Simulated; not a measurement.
# Single-point calculation, with input and output: Pb

The run: single-point calculation of Pb (Im-3m, 1 atom in the cell). Method and program: DFT, PBE, all-electron PAW with datasets made for the crystal, scalar-relativistic, no spin polarisation.

Its volume is 0.43 times that of the source entry. It belongs to a series of runs on one base structure; here: volume scaled by 0.43, crystal datasets. Figures and captions count atoms from 1; the log counts them from 0 in places.

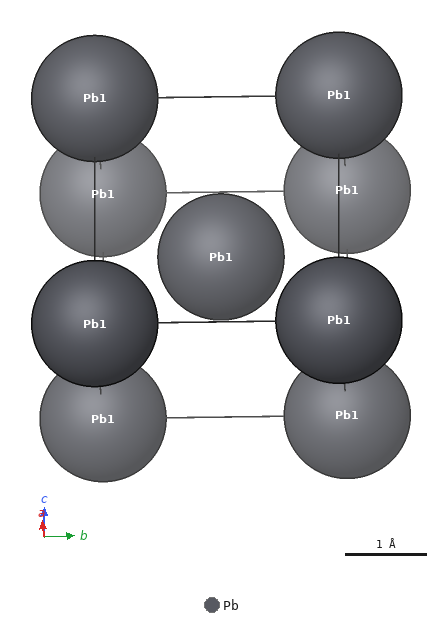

Figure 1. The structure (spheres-only view of the cell 2 times as large as that of the calculation, set on its symmetry axes, seen at an oblique angle; atoms are numbered from 1 in the order of the input). An atom can appear more than once, as a periodic image.

Summary

```csv
quantity,value
outcome,converged
space group (tolerance 0.01 Å),Im-3m (229)
electrons in bands (core shells apart),14
free energy,−568060.0954 eV
Fermi energy,39.713 eV
pressure,262.42 GPa
largest force (length of the vector),under 0.001 eV/Å
hardware,"1 thread of Arm Neoverse V1, 112 GiB of memory available, shared host"
wall time,7.8 s
peak memory,0.42 GiB
```

Notes

Spin–orbit coupling is left out, which matters for Pb. The cell is under a pressure of 262 GPa at this level, so it is not at its equilibrium volume.

Input
```yaml
crystal:
  lattice:
    - [-1.5094745035, 1.5094745035, 1.5094745035]
    - [1.5094745035, -1.5094745035, 1.5094745035]
    - [1.5094745035, 1.5094745035, -1.5094745035]
  atoms:
    - { symbol: Pb, position: [0.0, 0.0, 0.0] }
kpoints:
  mp_grid: { grid: [15, 15, 15] }
scf:
  occupations: { method: fermi_dirac, width: 0.1 }
hamiltonian:
  xc: pbe
  pseudopotentials: { kind: all_electron, datasets: crystal }
output:
  forces: true
  stress: true
  eigenvalues: true
```

Launched with:
```bash
dft run input.yaml --threads 1 --pin off --max-ram 2048MiB --backend cpu --events-out ev --progress --plain --runs-dir out
```

Output
```
hamiltonian.pseudopotentials.datasets: crystal makes datasets for this crystal and solves the spheres of its atoms anew in each pass: cutoff 320.0 eV, the density's 1280.0 eV; recipe bc51dc786a9e.33, for an error of 0.50 meV an atom under PBE, 0.5 meV for the cell; an energy difference from a run of another recipe may be off by several times the error for the cell, under r2SCAN by more, where some 0.1 meV an atom stays at smaller errors; Pb in spheres of 1.307 Å, 14 of its electrons in bands, 8 on its site; only band paths and densities of states list, in semicore columns, the levels of the semicore shells that are solved separately: 5s of Pb, 5p of Pb
band count auto-derived: 12 (N_el = 14.0; filled up to band 7; 11 by the electrons, moments and atoms)
Engine: dft, aarch64-unknown-linux-gnu
Pseudopotentials: kind: all_electron
Pseudopotential: Pb, paw, valence charge 22, recommended cutoff 320 eV (normal), crystal/all_electron/pbe/scalar/gaussian/Pb, Koelling and Harmon's equation, gaussian nucleus
Functional definition: PBE
  parameter kappa = 0.804
  parameter beta = 0.06672455060314922
  exchange = pbe_x(kappa = kappa, mu = beta*pi^2/3)
  correlation = pbe_c(beta = beta)
Crystal: 1 atoms, lattice volume = 13.757 Å³
Basis set: ecut = 320 eV, 177 PW (Γ), exchange–correlation on 32×32×32 points (8 copies of the dense FFT grid, shifted against one another)
Bands: 12, of which v1, the nominal top of the filled ones, is band 7 counted from 1 (6 counted from 0)
Symmetry: 48 space group operations
Space group: Im-3m (ITA 229), of the structure as read, at distance tolerance 2.4e-5 Å
k-points: 120 of 3375
Non-local potential: Pb, projectors of the file, l = 0: 1, l = 1: 1, l = 2: 2
PAW form: soft (Blöchl's): semilocal exchange-correlation on the pseudo side does not see the compensation charge
PAW one-centre angular grid: Pb, 590 points (default); XC on its mesh's 1793 points in the sphere
Initial density: superposition of atomic densities (neutral atoms: chi_scale 0, normalization atom)
Initial wavefunctions: pseudopotential atomic-orbital guess
Functional: x = pbe(κ = 0.804, μ = 0.2195149727645171), c = pbe(β = 0.06672455060314922)
iter 1 solved again at ethr=1.64e-3 eV; its pass at ethr=1.00e-1 eV (dr2=2.30e-1 eV) is discarded
SCF iter   1: F=—  HF=-568060.242683 eV  |F-HF|=—  |Δ(HF+E_count)|=         —  Δρ=4.32e-2  dr2=2.06e-1  ethr=1.64e-3  ⟨swp⟩=3.7  Hψ=8491  notcnv=0
preconditioner: auto → none  [metal: Δε(μ)=0.125 eV  Ē_g=27.085 eV  σ=0.100 eV  W_gap=0.30  n_scr=0 (ndim 8)  ℏωp=37.5 eV  f_vac=0.000  D(μ)=0.25/eV (n_scr^D=0)]
SCF iter   2: F=—  HF=-568060.128582 eV  |F-HF|=—  |Δ(HF+E_count)|=   1.14e-1  Δρ=1.62e-2  dr2=2.74e-2  ethr=1.47e-3  ⟨swp⟩=2.5  Hψ=2942  notcnv=0  defer=2
iter 3 solved again at ethr=2.35e-6 eV; its pass at ethr=1.96e-4 eV (dr2=3.29e-4 eV) is discarded
SCF iter   3: F=—  HF=-568060.096005 eV  |F-HF|=—  |Δ(HF+E_count)|=   3.26e-2  Δρ=1.62e-3  dr2=3.21e-4  ethr=2.35e-6  ⟨swp⟩=2.0  Hψ=6033  notcnv=0  defer=1
SCF iter   4: F=—  HF=-568060.095378 eV  |F-HF|=—  |Δ(HF+E_count)|=   6.27e-4  Δρ=8.84e-4  dr2=7.10e-5  ethr=2.29e-6  ⟨swp⟩=3.0  Hψ=3161  notcnv=0
SCF iter   5: F=—  HF=-568060.095408 eV  |F-HF|=—  |Δ(HF+E_count)|=   3.01e-5  Δρ=2.38e-4  dr2=7.50e-6  ethr=5.07e-7  ⟨swp⟩=3.0  Hψ=3641  notcnv=0
SCF iter   6: F=—  HF=-568060.095397 eV  |F-HF|=—  |Δ(HF+E_count)|=   1.08e-5  Δρ=2.74e-5  dr2=3.71e-8  ethr=5.36e-8  ⟨swp⟩=3.0  Hψ=3097  notcnv=0
SCF iter   7: F=-568060.095398 eV  HF=-568060.095398 eV  |F-HF|=1.16e-10  |Δ(HF+E_count)|=   5.59e-7  Δρ=4.49e-6  dr2=5.10e-10  ethr=2.65e-10  ⟨swp⟩=3.0  Hψ=3149  notcnv=0
SCF 1 converged in 7 iterations: F = -568060.095392 eV  dr2 = 5.10e-10
  Residual-converged pass: ⟨swp⟩=2.7  Hψ=2243  notcnv=0  max |occ|·‖R‖ = 3.7e-6 eV (tolerance 3.7e-6 eV)  dr2=4.84e-10  dr2_onsite=2.23e-9  max |Δocc| = 1.5e-8
  greatest PAW one-centre occupation: 0.967 electrons in one spin orbital (limit 2), on the Pb atom at site 0 (counted from 0), in its partial waves of l = 2
```

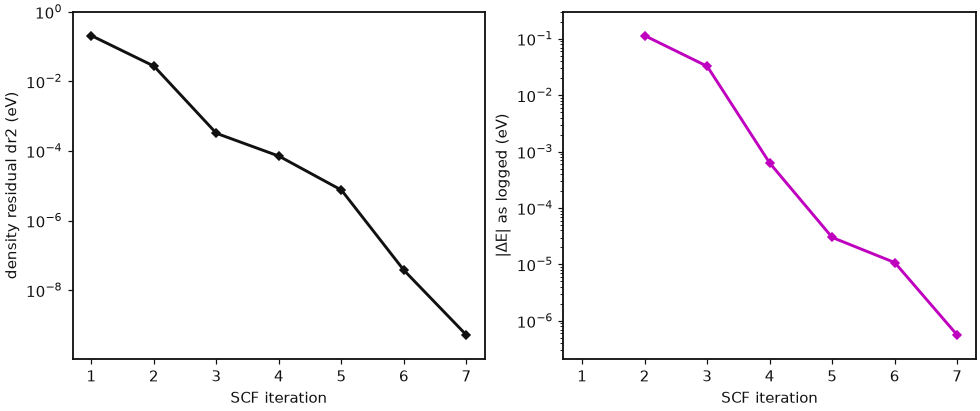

Figure 2. Convergence of the self-consistent field: density residual dr2 and size of the energy change against the SCF iteration. The residual falls at every step.

```
SCF converged after 7 iterations
Free energy (F): -568060.095392 eV
Harris-Foulkes:  -568060.095392 eV  (|F-HF|=1.16e-10)
Internal energy: -568060.087241 eV  (E = F + TS)
E sigma→0 (E₀):  -568060.091316 eV
Entropy (-TS):   -0.008151 eV (-8.151 meV/atom)
Past the cutoff: the bands carry plane waves up to 1.75 times it, of which those up to 1.5 times it add -0.000267 eV an atom, each by itself; the spheres take 0.000389 eV an atom off the energy for waves past 1.75 times it
By the cutoff:   a pressure is off by up to 0.011 GPa (1.2 times the spheres' own share and the shells' term, over an atom's volume, and 0.004 GPa: a bound that held against runs at twice the plane waves)
Past the cutoffs: a stress includes 0.0046 GPa for waves and charges beyond them, in addition to the slope of what the spheres take
In the spheres:  the bands' charges fall short by 4.1e-7 e at most (sound up to 1e-3), those of shells solved beside the bands by 7.6e-8 e (sound up to 5e-4)
Fermi energy:    39.713462 eV
--- Per-component energies (eV) ---
  E_band       = 327.153408
  E_kinetic    = 223.793513
  E_local      = -1753.158465  (includes V_loc(G=0)·N_el)
  E_nonlocal   = 333.749137
  E_hartree    = 984.164382
  E_xc         = -105.875393
  E_vxc        = -128.671273  (∫ρ·V_xc dr)
  E_paw        = -572286.810029  (= ΣΔE_a)
  E_vpaw       = -9061.633404  (= ΣTr[D̂ρ^β])
  E_ewald      = -4200.696491
  E_smearing   = -0.008151  (= −TS)
  E_closure    = 8744.746105  (closes the sum)
  Σ components = -568060.095392   (vs F -568060.095392, Δ=0.00e0)
  The terms above E_closure are by the made datasets' own strengths, without shells solved beside the bands.
--- Forces (eV/Å), atoms counted from 1 ---
  atom   1  Pb     0.00000000     0.00000000     0.00000000
  max |Σ_I F_I| component: 1.34e-31 eV/Å
--- Stress (GPa, compression-positive) ---
      262.415039       0.000000       0.000000
        0.000000     262.415039      -0.000000
        0.000000       0.000000     262.415039
  P = ⅓ Tr σ = 262.4150 GPa (2624.150 kbar)
  It holds what live shells' own plane waves past their cutoff add
--- Band table (eV; the first three rows and the last of 120) ---
  k-point 0: bands = ["18.7041", "19.2071", "19.2071", "19.2071", "20.8469", "20.8469", "49.4812", "49.4812", "49.4812", "57.1084"]
  k-point 1: bands = ["18.8729", "19.1710", "19.2406", "19.3096", "20.8065", "20.8483", "49.2910", "49.4899", "49.6602", "55.2865"]
  k-point 2: bands = ["19.0141", "19.0702", "19.6065", "19.6842", "20.7190", "20.8530", "48.1822", "49.2614", "50.1728", "53.1534"]
  k-point 119: bands = ["18.0893", "18.1106", "21.6681", "21.6681", "21.6960", "36.1803", "37.3710", "37.3710", "40.6650", "46.2265"]
```
